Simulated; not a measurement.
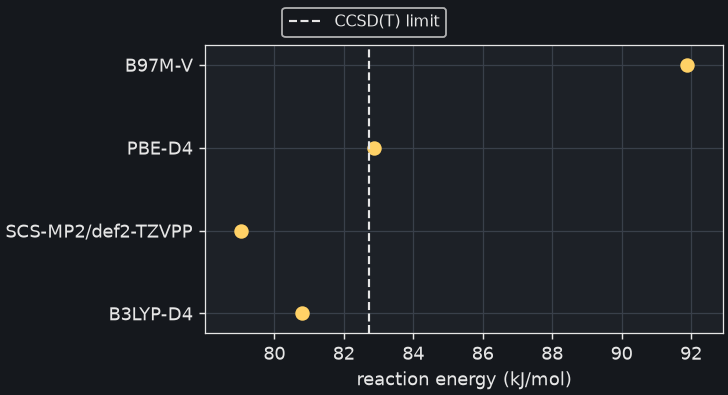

Electronic reaction energy of C₂H₇BO₂ (CBOCO) + BNH₄ (BN) → CH₆BN (BNC) + CH₅BO₂ (BOCO) (SMILES in brackets) at several levels (functionals in def2-TZVPP unless a basis is named), isolated molecules at PBE0-D4 triple-zeta geometries, minima by their frequencies, no zero-point or thermal terms. The line is frozen-core CCSD(T) at the basis limit (MP2 extrapolated from triple and quadruple zeta, plus CCSD(T) less MP2 in a smaller set). The distance of SCS-MP2/def2-TZVPP to the limit includes basis error.

**What range do the values span, the line included?**

From 79.0 kJ/mol (SCS-MP2/def2-TZVPP) to 91.9 kJ/mol (B97M-V).

**What do zero-point energy and temperature add?**

Zero-point change 1.2 kJ/mol; at 298.15 K and 1 bar the CCSD(T) limit plus thermal terms gives an enthalpy of reaction of 82.1 and a free energy of 82.7 kJ/mol (harmonic PBE0-D4 modes, ideal gas).

Known limits of this run: one conformer of each flexible molecule.
